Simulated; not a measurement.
# revPBE/6-31G(d) (spherical functions) run of C5H10O2 (ethyl propionate)

What is the vertical singlet–triplet gap of C5H10O2 (ethyl propionate) at revPBE/6-31G* (spherical functions)? 

Program for the calculation: unnamed code.

27 further runs of the same task are left out: 27 set aside as unsound or not needed. Runs told in other sessions of the task aren't counted.

## (1) The system as given

C5H10O2: 17 atoms, total charge 0, spin state singlet. As SMILES, `CCOC(=O)CC`. The shape is that of a PBE0-D4/def2-TZVP optimisation. This is one conformer, not always the lowest.

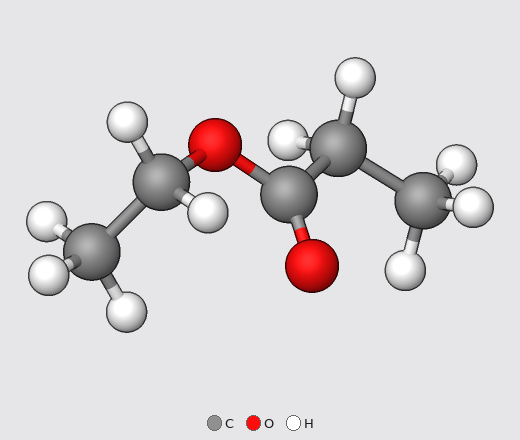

Viewed from a chosen angle; carbon grey, oxygen red, hydrogen white.

## (2) A single-point energy at revPBE/6-31G(d) (spherical functions)

Input file job.yaml:

```yaml
crystal:
  periodic: [false, false, false]
  atoms:
    - {symbol: C, position_ang: [1.084350, -0.405420, -2.437660]}
    - {symbol: C, position_ang: [1.671310, -0.558380, -1.055810]}
    - {symbol: O, position_ang: [0.658770, -0.851010, -0.085100]}
    - {symbol: C, position_ang: [0.003110, 0.198930, 0.429400]}
    - {symbol: O, position_ang: [0.230350, 1.341430, 0.132280]}
    - {symbol: C, position_ang: [-1.037330, -0.251720, 1.417480]}
    - {symbol: C, position_ang: [-1.794120, 0.898890, 2.045980]}
    - {symbol: H, position_ang: [0.528400, -1.300280, -2.724750]}
    - {symbol: H, position_ang: [0.416950, 0.456180, -2.480320]}
    - {symbol: H, position_ang: [1.885320, -0.252700, -3.164940]}
    - {symbol: H, position_ang: [2.201500, 0.345890, -0.752310]}
    - {symbol: H, position_ang: [2.353320, -1.408100, -1.005820]}
    - {symbol: H, position_ang: [-0.531080, -0.863190, 2.170990]}
    - {symbol: H, position_ang: [-1.709430, -0.937760, 0.892080]}
    - {symbol: H, position_ang: [-1.117510, 1.568040, 2.579290]}
    - {symbol: H, position_ang: [-2.305490, 1.492400, 1.286940]}
    - {symbol: H, position_ang: [-2.538430, 0.526800, 2.752260]}
basis:
  gaussian:
    orbitals: 6-31G_st_-spherical.json
magnetization:
  spin_polarized: false
  initial_magnetization: 0
output: {orbitals: {seedname: orbitals}}
accuracy: high
hamiltonian:
  xc: {name: revPBE}
```

The basis set 6-31G* is read from a file made from the Basis Set Exchange's data (not shown).

Launch:

```sh
dft run job.yaml --threads 1 --pin off --max-ram 3480MiB --events-out events.jsonl --progress --plain --runs-dir runs
```

Log:

```text
Warning: RAYON_NUM_THREADS=1 ignored (pool sized by the plan → 1); use --threads N
Functional definition: revPBE
  name "revPBE"
  parameter kappa = 1.245
  parameter beta = 0.06672455060314922
  exchange = pbe_x(kappa = kappa, mu = beta*pi^2/3)
  correlation = pbe_c(beta = beta)
3009 factors; integrals over basis functions are off by at most 7.7e-9 eV
mean field evaluation 1: about -9427.0510 eV, gradient 7.6e1 eV
mean field evaluation 2: about -9408.3034 eV, gradient 1.2e2 eV
mean field evaluation 4: about -9439.5789 eV, gradient 7.8e0 eV
mean field evaluation 8: about -9439.6725 eV, gradient 2.6e-1 eV
mean field evaluation 16: about -9439.6726 eV, gradient 3.9e-5 eV
mean field -9439.67264679 eV, -346.9015713298 hartree, gradient 1.6e-8 eV, S^2 0.000000; 0 other end points of the search recorded, 0 dependent functions left out
reference -9439.67265033 eV, -346.9015714598 hartree; 28, 28 occupied and 90, 90 virtual orbitals, 3009 factors
Total energy: -9439.67265033 eV, -346.9015714598 hartree
```

It took 5.1 s on 1 thread of AMD EPYC 9R45 (Zen 5), shared host; peak memory 0.43 GiB.

## (3) The triplet, same level

Input file job.yaml:

```yaml
crystal:
  periodic: [false, false, false]
  atoms:
    - symbol: C
      position_ang: [1.084350, -0.405420, -2.437660]
    - symbol: C
      position_ang: [1.671310, -0.558380, -1.055810]
    - symbol: O
      position_ang: [0.658770, -0.851010, -0.085100]
    - symbol: C
      position_ang: [0.003110, 0.198930, 0.429400]
    - symbol: O
      position_ang: [0.230350, 1.341430, 0.132280]
    - symbol: C
      position_ang: [-1.037330, -0.251720, 1.417480]
    - symbol: C
      position_ang: [-1.794120, 0.898890, 2.045980]
    - symbol: H
      position_ang: [0.528400, -1.300280, -2.724750]
    - symbol: H
      position_ang: [0.416950, 0.456180, -2.480320]
    - symbol: H
      position_ang: [1.885320, -0.252700, -3.164940]
    - symbol: H
      position_ang: [2.201500, 0.345890, -0.752310]
    - symbol: H
      position_ang: [2.353320, -1.408100, -1.005820]
    - symbol: H
      position_ang: [-0.531080, -0.863190, 2.170990]
    - symbol: H
      position_ang: [-1.709430, -0.937760, 0.892080]
    - symbol: H
      position_ang: [-1.117510, 1.568040, 2.579290]
    - symbol: H
      position_ang: [-2.305490, 1.492400, 1.286940]
    - symbol: H
      position_ang: [-2.538430, 0.526800, 2.752260]
basis:
  gaussian: {orbitals: 6-31G_st_-spherical.json}
magnetization: {spin_polarized: true, initial_magnetization: 2}
hamiltonian: {xc: {name: revPBE}}
accuracy: high
output: {orbitals: {seedname: orbitals}}
```

The basis set 6-31G* is read from a file made from the Basis Set Exchange's data (not shown).

Launch:

```sh
dft run job.yaml --threads 1 --pin off --max-ram 3480MiB --events-out events.jsonl --progress --plain --runs-dir runs
```

Log:

```text
Warning: RAYON_NUM_THREADS=1 ignored (pool sized by the plan → 1); use --threads N
Functional definition: revPBE
  name "revPBE"
  parameter kappa = 1.245
  parameter beta = 0.06672455060314922
  exchange = pbe_x(kappa = kappa, mu = beta*pi^2/3)
  correlation = pbe_c(beta = beta)
3009 factors; integrals over basis functions are off by at most 7.7e-9 eV
mean field evaluation 1: about -9423.5090 eV, gradient 4.7e1 eV
mean field evaluation 2: about -9415.5324 eV, gradient 6.0e1 eV
mean field evaluation 4: about -9434.0839 eV, gradient 5.7e0 eV
mean field evaluation 8: about -9434.2033 eV, gradient 2.1e-1 eV
mean field evaluation 16: about -9434.2035 eV, gradient 4.1e-4 eV
mean field evaluation 32: about -9433.5899 eV, gradient 9.8e0 eV
mean field -9434.20345022 eV, -346.7005820628 hartree, gradient 7.3e-8 eV, S^2 2.003302; 4 other end points of the search recorded, 0 dependent functions left out
reference -9434.20345394 eV, -346.7005821994 hartree; 29, 27 occupied and 89, 91 virtual orbitals, 3009 factors
Total energy: -9434.20345394 eV, -346.7005821994 hartree
```

It took 9.6 s on 1 thread of AMD EPYC 9R45 (Zen 5), shared host; peak memory 0.53 GiB.

## (4) Results

At revPBE/6-31G* (spherical functions):

```
                                        quantity          value
                           singlet: total energy  -346.90157 Eh
                            singlet: HOMO energy       -5.76 eV
                            singlet: LUMO energy       -0.18 eV
                          singlet: HOMO–LUMO gap        5.58 eV
                           triplet: total energy  -346.70058 Eh
     triplet: HOMO energy (highest over α and β)       -0.56 eV
                                   triplet: ⟨S²⟩          2.003
vertical energy of the triplet above the singlet       5.469 eV
```

**Reading.** At this shape the triplet lies 5.47 eV (528 kJ/mol) above the singlet.
